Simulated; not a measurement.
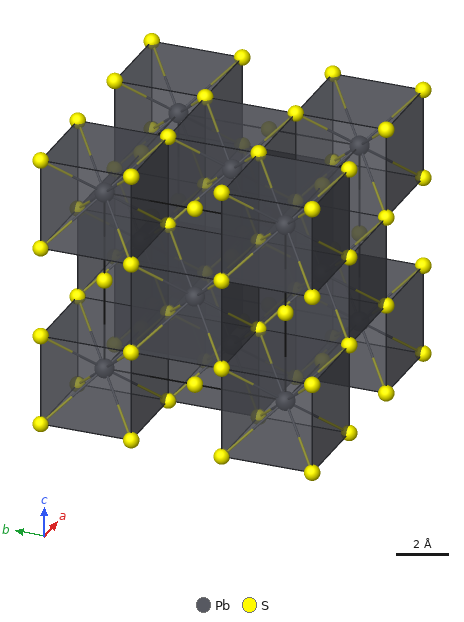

*The structure (polyhedral view of the cell 4 times as large as that of the calculation, set on its symmetry axes, seen at an oblique angle; polyhedra are completed across the faces of the cell).*

Single-point calculation, with input and output: PbS$_{3}$

PbS$_{3}$ (4 atoms in the cell), computed with DFT PBE, scalar-relativistic, plane waves, PAW, no spin polarisation.

The structure was made by swapping elements on the sites of another compound; it need not be a known phase. It belongs to a series of runs on one base structure; here: BiF3 (D0_3) type (Fm-3m, No. 225).

**Output**
```
Engine: dft, x86_64-unknown-linux-gnu
Pseudopotentials: kind: paw
Pseudopotential: Pb, paw, valence charge 14, recommended cutoff 420 eV (normal), Pb.paw
Pseudopotential: S, paw, valence charge 6, recommended cutoff 420 eV (normal), S.paw
Functional definition: PBE
  parameter kappa = 0.804
  parameter beta = 0.06672455060314922
  exchange = pbe_x(kappa = kappa, mu = beta*pi^2/3)
  correlation = pbe_c(beta = beta)
Crystal: 4 atoms, lattice volume = 107.367 Å³
Basis set: ecut = 420 eV, 2085 PW (Γ), exchange–correlation on 72×72×72 points (8 copies of the dense FFT grid, shifted against one another)
Bands: 20, of which v1, the nominal top of the filled ones, is band 16 counted from 1 (15 counted from 0)
Symmetry: 48 space group operations
Space group: Fm-3m (ITA 225), of the structure as read, at distance tolerance 4.8e-5 Å
k-points: 8 of 64
Non-local potential: Pb, projectors of the file, l = 0: 2, l = 1: 2, l = 2: 2, l = 3: 2
Non-local potential: S, projectors of the file, l = 0: 2, l = 1: 2, l = 2: 2
PAW form: soft (Blöchl's): semilocal exchange-correlation on the pseudo side does not see the compensation charge
PAW one-centre angular grid: Pb, 590 points (default); XC on 64 Gauss nodes
PAW one-centre angular grid: S, 110 points (default); XC on 64 Gauss nodes
Initial density: superposition of atomic densities (neutral atoms: chi_scale 0, normalization atom), corrected by the library's trained network
Initial wavefunctions: pseudopotential atomic-orbital guess
Functional: x = pbe(κ = 0.804, μ = 0.2195149727645171), c = pbe(β = 0.06672455060314922)
SCF iter   1: F=—  HF=-14609.578573 eV  |F-HF|=—  |Δ(HF+E_count)|=         —  Δρ=3.46e-3  dr2=3.55e-2  ethr=1.77e-3  ⟨swp⟩=7.4  Hψ=828  notcnv=0
preconditioner: auto → none  [insulator: Δε(μ)=0.144 eV  Ē_g=10.358 eV  σ=0.100 eV  W_gap=0.53  n_scr=14 (ndim 8)  ℏωp=20.3 eV  f_vac=0.000  D(μ)=5.81/eV (n_scr^D=58)  ε∞_Penn≈4.8]
SCF iter   2: F=—  HF=-14609.572662 eV  |F-HF|=—  |Δ(HF+E_count)|=   5.91e-3  Δρ=1.59e-3  dr2=7.16e-3  ethr=1.11e-4  ⟨swp⟩=1.2  Hψ=231  notcnv=0
SCF iter   3: F=—  HF=-14609.572166 eV  |F-HF|=—  |Δ(HF+E_count)|=   4.96e-4  Δρ=3.14e-4  dr2=1.20e-4  ethr=2.24e-5  ⟨swp⟩=1.1  Hψ=161  notcnv=0
SCF iter   4: F=—  HF=-14609.572155 eV  |F-HF|=—  |Δ(HF+E_count)|=   1.08e-5  Δρ=1.05e-4  dr2=7.75e-6  ethr=3.76e-7  ⟨swp⟩=2.8  Hψ=290  notcnv=0
SCF iter   5: F=—  HF=-14609.572080 eV  |F-HF|=—  |Δ(HF+E_count)|=   7.55e-5  Δρ=2.81e-5  dr2=1.51e-6  ethr=2.42e-8  ⟨swp⟩=2.0  Hψ=292  notcnv=0
SCF iter   6: F=-14609.572079 eV  HF=-14609.572079 eV  |F-HF|=5.06e-8  |Δ(HF+E_count)|=   2.75e-7  Δρ=5.78e-6  dr2=6.71e-8  ethr=3.13e-10  ⟨swp⟩=2.9  Hψ=634  notcnv=0
SCF 1 converged in 6 iterations: F = -14609.572079 eV  dr2 = 6.71e-8
  greatest PAW one-centre occupation: 0.981 electrons in one spin orbital (limit 2), on the Pb atom at site 0 (counted from 0), in its partial waves of l = 2
SCF converged after 6 iterations
Free energy (F): -14609.572079 eV
Harris-Foulkes:  -14609.572079 eV  (|F-HF|=5.06e-8)
Internal energy: -14609.541009 eV  (E = F + TS)
E sigma→0 (E₀):  -14609.556544 eV
Entropy (-TS):   -0.031071 eV (-7.768 meV/atom)
Fermi energy:    4.880693 eV
--- Per-component energies (eV) ---
  E_band       = -114.340740
  E_kinetic    = 587.933983
  E_local      = -1550.034204  (includes V_loc(G=0)·N_el)
  E_nonlocal   = 436.508577
  E_hartree    = 569.063806
  E_xc         = -502.664047
  E_vxc        = -381.896488  (∫ρ·V_xc dr)
  E_paw        = -12203.355201  (= ΣΔE_a)
  E_vpaw       = -344.979869  (= ΣTr[D̂ρ^β])
  E_aug_tail   = 0.000051  (compensation charges beyond the density's cutoff)
  E_ewald      = -1946.993973
  E_smearing   = -0.031071  (= −TS)
  E_closure    = 0.000000  (closes the sum)
  Σ components = -14609.572079   (vs F -14609.572079, Δ=0.00e0)
--- Forces (eV/Å), atoms counted from 1 ---
  atom   1  Pb    -0.00000000     0.00000000     0.00000000
  atom   2  S      0.00000000    -0.00000000     0.00000000
  atom   3  S     -0.00000000     0.00000000     0.00000000
  atom   4  S     -0.00000000     0.00000000     0.00000000
  max |Σ_I F_I| component: 6.48e-17 eV/Å
--- Stress (GPa, compression-positive) ---
       -8.741445      -0.000000       0.000000
       -0.000000      -8.741445       0.000000
        0.000000       0.000000      -8.741445
  P = ⅓ Tr σ = -8.7414 GPa (-87.414 kbar)
--- Band table (eV; the first three rows and the last of 8) ---
  k-point 0: bands = ["-11.5789", "-11.5789", "-11.5789", "-11.5735", "-11.5735", "-7.8499", "-5.9088", "-5.7224", "-1.3791", "2.8612", "2.8612", "2.8612", "3.0229", "3.0229", "3.0229", "4.1415", "4.1415", "4.1415", "8.6484", "8.6484"]
  k-point 1: bands = ["-11.5828", "-11.5777", "-11.5777", "-11.5733", "-11.5733", "-7.5763", "-6.0518", "-5.8704", "-1.8412", "2.2380", "2.4257", "2.4257", "3.1192", "3.1192", "4.1902", "4.5778", "4.5778", "4.9721", "8.1048", "8.4364"]
  k-point 2: bands = ["-11.5870", "-11.5774", "-11.5774", "-11.5722", "-11.5722", "-7.0981", "-6.4718", "-5.9507", "-2.2947", "2.2858", "2.2858", "2.8897", "2.8897", "3.3249", "3.3715", "5.1466", "5.1466", "5.3696", "8.2047", "8.2047"]
  k-point 7: bands = ["-11.5830", "-11.5830", "-11.5763", "-11.5730", "-11.5727", "-6.7332", "-6.3558", "-6.3558", "-2.7029", "2.0945", "2.0945", "2.3132", "2.4458", "4.6320", "4.6961", "4.9700", "4.9700", "5.5386", "8.5791", "8.5791"]
```

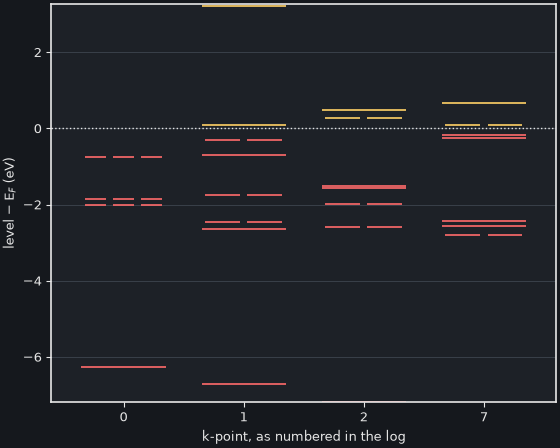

*Kohn–Sham levels near the Fermi level (dotted) at the few k-points that the log prints; levels within 0.02 eV of each other stand side by side.*

The system is metallic on the full mesh.

The run was set up as follows.

**The input**
```yaml
crystal:
  lattice:
    - [0.0, 3.7723623665, 3.7723623665]
    - [3.7723623665, 0.0, 3.7723623665]
    - [3.7723623665, 3.7723623665, 0.0]
  atoms:
    - { symbol: Pb, position: [0.0, 0.0, 0.0] }
    - { symbol: S, position: [0.5, 0.5, 0.5] }
    - { symbol: S, position: [0.25, 0.25, 0.25] }
    - { symbol: S, position: [0.75, 0.75, 0.75] }
basis:
  ecutwfc: 420
kpoints:
  mp_grid: { grid: [4, 4, 4] }
hamiltonian:
  xc: pbe
scf:
  occupations: { method: gaussian, width: 0.1 }
  lower_state_search: "off"
output:
  forces: true
  stress: true
  eigenvalues: true
```

Run as:
```bash
dft run input.yaml --threads 1 --pin off --max-ram 2560MiB --backend cpu --events-out ev --progress --plain --runs-dir out
```

**Results in brief**

- outcome: converged
- space group (tolerance 0.01 Å): Fm-3m (225)
- electrons treated: 32
- free energy: −14609.5721 eV
- Fermi energy: 4.881 eV
- gap on the k-point mesh: none (metallic)
- pressure: −8.74 GPa
- largest force (length of the vector): under 0.001 eV/Å
- hardware: 1 thread of Intel Xeon (Sapphire Rapids), 176 GiB of memory available, shared host
- wall time: 1.2 s
- peak memory: 0.36 GiB

**Remarks**

Spin–orbit coupling is left out, which matters for Pb. The cell is under a tension of 8.7 GPa at this level, so it is not at its equilibrium volume.
